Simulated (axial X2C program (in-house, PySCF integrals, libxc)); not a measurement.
## MtS: relativistic diatomic calculation

MtS, single determinant with Ω = 7/2. Level asked for: HF, two-component X2C with atomic mean-field Coulomb and Gaunt terms, Mt dyall-v3z, S dyall-v3z (cores contracted) (axial X2C program (in-house, PySCF integrals, libxc)).

**Input**
```
{"zs": [109, 16], "q": 0, "bas": ["dyall-v3z", "dyall-v3z"], "levels": ["PBE0", "HF", "BLYP", "TPSS"], "cc": false, "r0": 2.19, "npts": 10, "nst": 2, "ntry": 6}
```

The line is the task of a batch: nuclear charges, charge, bases, the levels to run, a first guess of the distance and further settings. This report covers HF with spin-orbit coupling. The log is that of the reference distance 2.105 Å.

Hardware: 1 thread of Arm Neoverse N1, 98 GiB of memory available, shared host.

Launched within a batch (the task file carries these settings):
```bash
python <driver script> task.json out
```

**The program's output**
```
two-component X2C + atomic mean field  HF
basis functions 249  fitting functions 1224  grid points 5078
iter        total energy     max residual
   1     -44247.875387230     3.40e+00
   2     -44247.934488446     2.35e-02
   3     -44247.938032014     2.05e-01
   4     -44247.940100548     1.10e-01
   5     -44247.940820792     7.30e-03
   6     -44247.941288521     7.01e-02
   7     -44247.941476177     3.25e-02
   8     -44247.941589869     6.46e-03
   9     -44247.941628841     1.37e-02
  10     -44247.941647222     7.46e-03
  11     -44247.941653461     2.00e-04
  12     -44247.941655600     2.20e-03
  13     -44247.941656569     1.44e-03
  14     -44247.941657071     8.39e-05
  15     -44247.941657313     5.49e-04
  16     -44247.941657416     4.28e-04
  17     -44247.941657454     1.01e-04
  18     -44247.941657469     8.65e-05
  19     -44247.941657475     1.01e-04
  20     -44247.941657477     3.84e-05
  21     -44247.941657478     3.46e-06
  22     -44247.941657478     1.07e-05
  23     -44247.941657478     5.49e-06
  24     -44247.941657478     5.63e-07
converged
one-electron -60404.05473664  Coulomb 16466.73189824  exact exchange -692.52923747  xc functional 0.00000000  nuclear repulsion 438.42520468  atomic mean-field constant -56.51478629
```

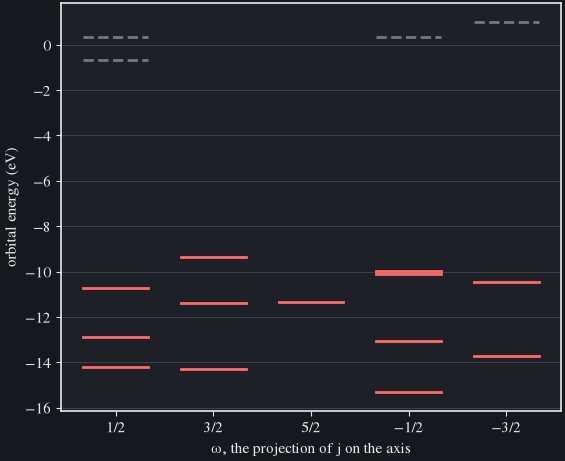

*Orbital energies near the frontier at 2.10 Å, filled (solid) and empty (dashed).*

The highest filled spinor (3/2; 48 % S p, 34 % Mt d) lies at −9.35 eV, the lowest empty one (1/2; 48 % Mt p, 18 % S p) at −0.65 eV.

**What the run reported**

- outcome: not converged in a step after the SCF shown
- wall time: 24 s
- peak memory: 0.49 GiB

**What went wrong**

The SCF whose log is shown converged, but a later step did not. The run therefore gave no full result. Hartree–Fock lacks correlation, so it usually binds too weakly.
